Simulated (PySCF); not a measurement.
**Geometry relaxation, with input and output: C5H9Si (charge +1)**

System: C5H9Si, charge +1, SMILES CC#C[Si+](C)C.
Method: PBE0-D3(BJ)/def2-SVP geometry optimisation, gas phase (PySCF 2.14.0).

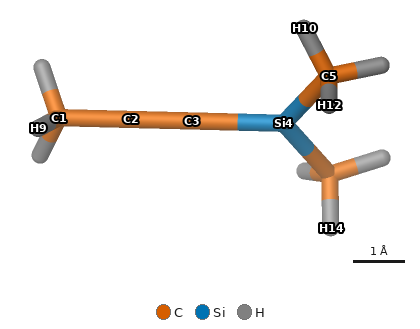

The input geometry (stick view, seen at a tilt; atoms are numbered from 1 in the order of the input). Bond lengths as drawn: C–C 1.21 to 1.42 Å, C–H 1.09 Å and C–Si 1.81 to 1.88 Å.

## Results in brief

- outcome: converged
- total energy: −484.554832 hartree
- point group: C1
- hardware: 1 CPU thread, shared host
- wall time: 55 s
- peak memory: 0.87 GiB

## Input file
```
{"job": {"xc": "PBE0", "basis": "def2-SVP", "d3": "d3bj", "grid": 1, "kind": "geom"}, "charge": 1, "multiplicity": 1}
C      3.760605    -0.069040    -0.246554
C      2.373865     0.077534     0.039312
C      1.190194     0.201530     0.282790
Si    -0.576452     0.391873     0.638179
C     -1.428304    -0.894215     1.708998
C     -1.474333     1.890372    -0.050991
H      4.148813     0.844199    -0.697379
H      3.908842    -0.897707    -0.939496
H      4.310374    -0.276648     0.671713
H     -1.055495    -1.896850     1.498950
H     -2.508200    -0.899146     1.558747
H     -1.247364    -0.702155     2.766457
H     -1.115892     2.143166    -1.048973
H     -1.310173     2.765301     0.577737
H     -2.551007     1.730003    -0.111544
```

The first line tells a small driver script what to run in PySCF; the rest is the geometry in Å.

Command:
```bash
OMP_NUM_THREADS=1 python <driver script> task.json out
```

## Log
```
step   0  E = -484.54950898  max force = 0.053318
step   1  E = -484.55441319  max force = 0.002966
step   2  E = -484.55465322  max force = 0.001736
step   3  E = -484.55473609  max force = 0.001417
step   4  E = -484.55480303  max force = 0.001115
step   5  E = -484.55481859  max force = 0.000797
step   6  E = -484.55483157  max force = 0.000261
optimisation converged
```

## Trajectory as extended XYZ (Å, eV, eV/Å), 7 frames, from step=0 to step=6
```
15
Properties=species:S:1:pos:R:3:forces:R:3 step=0 energy=-13185.26374
C     3.7606   -0.0690   -0.2465    0.0189   0.1391  -0.0035
C     2.3739    0.0775    0.0393    0.6887  -0.1110  -0.1414
C     1.1902    0.2015    0.2828   -2.7417   0.2884   0.5646
Si   -0.5765    0.3919    0.6382    0.5916  -0.0145  -0.0580
C    -1.4283   -0.8942    1.7090    0.2757   0.5852  -0.8047
C    -1.4743    1.8904   -0.0510    0.3065  -0.9781   0.1717
H     4.1488    0.8442   -0.6974    0.2104   0.2860  -0.1791
H     3.9088   -0.8977   -0.9395    0.1073  -0.3271  -0.2445
H     4.3104   -0.2767    0.6717    0.2484  -0.1203   0.3049
H    -1.0555   -1.8968    1.4990    0.3076  -0.2995  -0.1330
H    -2.5082   -0.8992    1.5588   -0.3563   0.1649  -0.1139
H    -1.2474   -0.7022    2.7665    0.1997   0.2166   0.4669
H    -1.1159    2.1432   -1.0490    0.3035   0.0184  -0.3302
H    -1.3102    2.7653    0.5777    0.1939   0.3353   0.3963
H    -2.5510    1.7300   -0.1115   -0.3541  -0.1834   0.1039
15
Properties=species:S:1:pos:R:3:forces:R:3 step=1 energy=-13185.39718
C     3.7355   -0.1593   -0.1568    0.0842   0.0034  -0.0323
C     2.3386   -0.0278    0.1390   -0.1525  -0.0122   0.0642
C     1.1414    0.0833    0.3936   -0.1451   0.1017  -0.0430
Si   -0.5795    0.3887    0.6283    0.0549  -0.0114   0.0329
C    -1.5698   -0.7763    1.6497    0.0812   0.0195  -0.0707
C    -1.3101    1.8965   -0.1283   -0.0624  -0.0933   0.0290
H     4.1246    0.7621   -0.6173    0.0124  -0.0138   0.0006
H     3.8931   -0.9969   -0.8573   -0.0055   0.0030   0.0147
H     4.3071   -0.3731    0.7608   -0.0128  -0.0105   0.0051
H    -1.2287   -1.8111    1.4802    0.0056   0.0323   0.0226
H    -2.6494   -0.7019    1.4507    0.0285   0.0474  -0.0211
H    -1.4037   -0.5547    2.7217    0.0272   0.0174  -0.0549
H    -0.8673    2.1111   -1.1141    0.0378  -0.0347   0.0384
H    -1.1036    2.7711    0.5183    0.0251  -0.0650   0.0058
H    -2.4027    1.7985   -0.2230    0.0214   0.0162   0.0087
15
Properties=species:S:1:pos:R:3:forces:R:3 step=2 energy=-13185.40372
C     3.7276   -0.1696   -0.1472    0.0181   0.0092  -0.0070
C     2.3276   -0.0169    0.1334    0.0041  -0.0348   0.0321
C     1.1304    0.1044    0.3787    0.0580   0.0893  -0.0787
Si   -0.5823    0.4001    0.6165   -0.0160  -0.0322   0.0318
C    -1.5442   -0.7714    1.6381   -0.0285  -0.0374  -0.0169
C    -1.3283    1.8959   -0.1265   -0.0690  -0.0180  -0.0198
H     4.1389    0.7421   -0.6071    0.0003  -0.0045   0.0016
H     3.8796   -1.0133   -0.8410   -0.0057  -0.0054   0.0061
H     4.2830   -0.3891    0.7790   -0.0078  -0.0074   0.0036
H    -1.1945   -1.8023    1.4685   -0.0046   0.0060   0.0187
H    -2.6247   -0.7000    1.4466    0.0007   0.0065   0.0105
H    -1.3665   -0.5428    2.7054    0.0070   0.0086   0.0034
H    -0.8837    2.1139   -1.1098    0.0165   0.0037   0.0076
H    -1.1168    2.7625    0.5271    0.0159  -0.0022   0.0088
H    -2.4205    1.7968   -0.2165    0.0109   0.0188  -0.0017
15
Properties=species:S:1:pos:R:3:forces:R:3 step=3 energy=-13185.40597
C     3.7305   -0.1758   -0.1425   -0.0087   0.0115   0.0011
C     2.3292   -0.0057    0.1241    0.0266  -0.0476   0.0304
C     1.1312    0.1239    0.3608    0.0269   0.0729  -0.0577
Si   -0.5837    0.4034    0.6076   -0.0055  -0.0324   0.0111
C    -1.5358   -0.7710    1.6337   -0.0094  -0.0316   0.0013
C    -1.3429    1.8953   -0.1261   -0.0290   0.0012  -0.0202
H     4.1594    0.7280   -0.6016   -0.0012   0.0002   0.0007
H     3.8776   -1.0248   -0.8306   -0.0021  -0.0053   0.0012
H     4.2716   -0.3997    0.7910   -0.0017  -0.0033   0.0006
H    -1.1845   -1.8016    1.4688   -0.0058  -0.0081   0.0098
H    -2.6173   -0.7003    1.4494   -0.0034  -0.0007   0.0054
H    -1.3505   -0.5357    2.6982    0.0015   0.0062   0.0171
H    -0.8976    2.1195   -1.1075    0.0030   0.0136  -0.0043
H    -1.1267    2.7564    0.5331    0.0076   0.0153   0.0071
H    -2.4349    1.7982   -0.2131    0.0013   0.0082  -0.0035
15
Properties=species:S:1:pos:R:3:forces:R:3 step=4 energy=-13185.40779
C     3.7315   -0.1915   -0.1294   -0.0229   0.0090   0.0037
C     2.3295    0.0088    0.1117    0.0242  -0.0533   0.0293
C     1.1302    0.1580    0.3293   -0.0032   0.0573  -0.0408
Si   -0.5876    0.4146    0.5874   -0.0081  -0.0316   0.0047
C    -1.5110   -0.7737    1.6265    0.0007   0.0119   0.0146
C    -1.3715    1.9034   -0.1302    0.0409   0.0066   0.0058
H     4.1895    0.6988   -0.5862   -0.0011   0.0038  -0.0005
H     3.8707   -1.0493   -0.8083    0.0038  -0.0007  -0.0029
H     4.2487   -0.4224    0.8160    0.0065   0.0024  -0.0027
H    -1.1525   -1.8022    1.4663   -0.0005  -0.0036  -0.0104
H    -2.5957   -0.7122    1.4589   -0.0085  -0.0115   0.0032
H    -1.3120   -0.5280    2.6867   -0.0053   0.0041   0.0071
H    -0.9308    2.1422   -1.1104   -0.0111   0.0058  -0.0085
H    -1.1502    2.7577    0.5373   -0.0068   0.0091   0.0001
H    -2.4634    1.8059   -0.2100   -0.0085  -0.0094  -0.0028
15
Properties=species:S:1:pos:R:3:forces:R:3 step=5 energy=-13185.40822
C     3.7324   -0.1947   -0.1260   -0.0108   0.0067  -0.0010
C     2.3303    0.0097    0.1098    0.0059  -0.0410   0.0263
C     1.1307    0.1659    0.3207   -0.0047   0.0284  -0.0242
Si   -0.5878    0.4154    0.5829   -0.0086  -0.0105   0.0019
C    -1.5080   -0.7732    1.6258    0.0085   0.0121   0.0132
C    -1.3753    1.9041   -0.1314    0.0294   0.0099   0.0053
H     4.1939    0.6941   -0.5824   -0.0006   0.0028  -0.0006
H     3.8718   -1.0535   -0.8037    0.0028   0.0015  -0.0018
H     4.2465   -0.4259    0.8209    0.0040   0.0026  -0.0017
H    -1.1484   -1.8015    1.4662    0.0006  -0.0018  -0.0060
H    -2.5936   -0.7146    1.4612   -0.0004  -0.0055  -0.0021
H    -1.3071   -0.5247    2.6853   -0.0037  -0.0001  -0.0010
H    -0.9379    2.1468   -1.1122   -0.0089   0.0003  -0.0034
H    -1.1546    2.7578    0.5375   -0.0083   0.0008  -0.0030
H    -2.4673    1.8045   -0.2091   -0.0050  -0.0062  -0.0018
15
Properties=species:S:1:pos:R:3:forces:R:3 step=6 energy=-13185.40857
C     3.7322   -0.2007   -0.1199    0.0064   0.0012  -0.0045
C     2.3300    0.0062    0.1108   -0.0123  -0.0123   0.0134
C     1.1301    0.1737    0.3118   -0.0052   0.0021  -0.0095
Si   -0.5887    0.4195    0.5769    0.0090   0.0060   0.0023
C    -1.5010   -0.7716    1.6244   -0.0006   0.0068   0.0043
C    -1.3811    1.9074   -0.1341    0.0035   0.0044   0.0028
H     4.1954    0.6875   -0.5758   -0.0012   0.0007   0.0000
H     3.8734   -1.0599   -0.7969    0.0006   0.0021   0.0004
H     4.2444   -0.4313    0.8282    0.0000   0.0012   0.0001
H    -1.1371   -1.7983    1.4637    0.0030   0.0020   0.0002
H    -2.5875   -0.7198    1.4631    0.0027   0.0003  -0.0029
H    -1.2986   -0.5207    2.6831   -0.0010  -0.0025  -0.0043
H    -0.9492    2.1541   -1.1164   -0.0004  -0.0049   0.0007
H    -1.1639    2.7615    0.5355   -0.0047  -0.0048  -0.0027
H    -2.4730    1.8026   -0.2092    0.0005  -0.0022  -0.0003
```

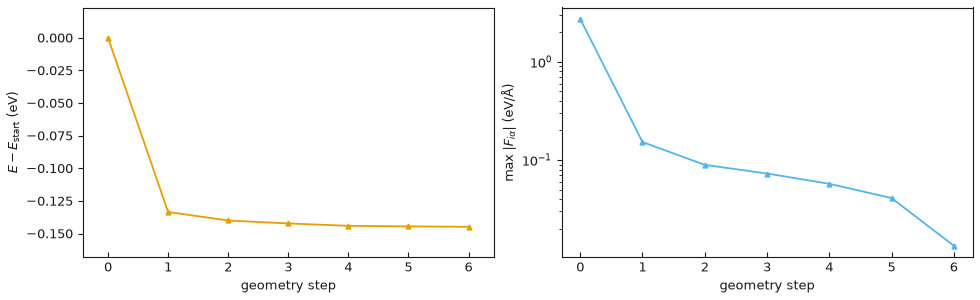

Progress of the relaxation, step by step (steps are counted from 0).

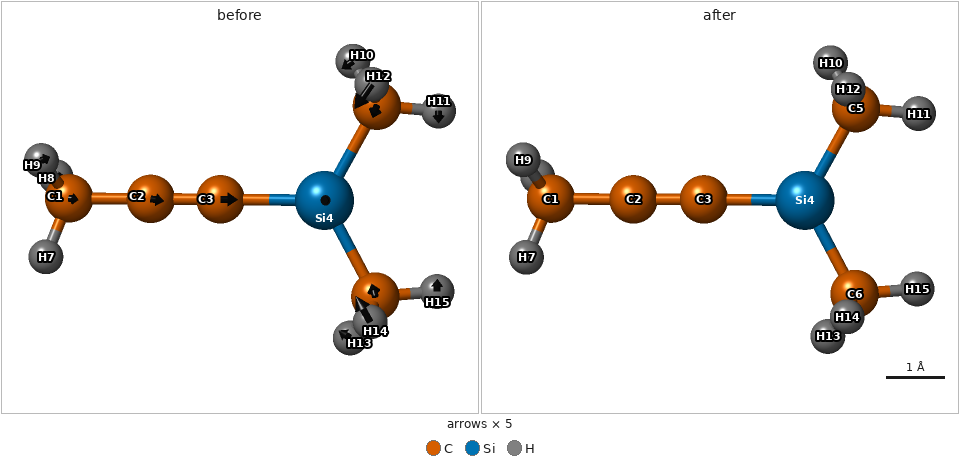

Before (left) and after (right) the relaxation, at one scale (ball-and-stick view, seen at a tilt). The black arrows give the displacements, magnified 5 times. The largest moves after the best rigid fit, 0.11 Å, are those of H12 and H14. By element the largest moves are H 0.11 Å, C 0.06 Å, Si 0.03 Å. Among the contacts that change: C3–Si4 1.812 → 1.756 Å, Si4–C5 1.878 → 1.830 Å, C5–H12 1.090 → 1.107 Å, C2–C3 1.215 → 1.228 Å. Among the angles that change: Si4–C6–H14 110.9° → 107.9°, H13–C6–H15 107.9° → 110.5°. After 6 geometry steps the energy has fallen by 0.145 eV. The largest force component goes from 2.7 to 0.013 eV/Å. (Atoms are counted from 1 in the order of the input.)

Hardware used: one thread of Intel Xeon Platinum 8259CL. The machine was shared with other jobs.
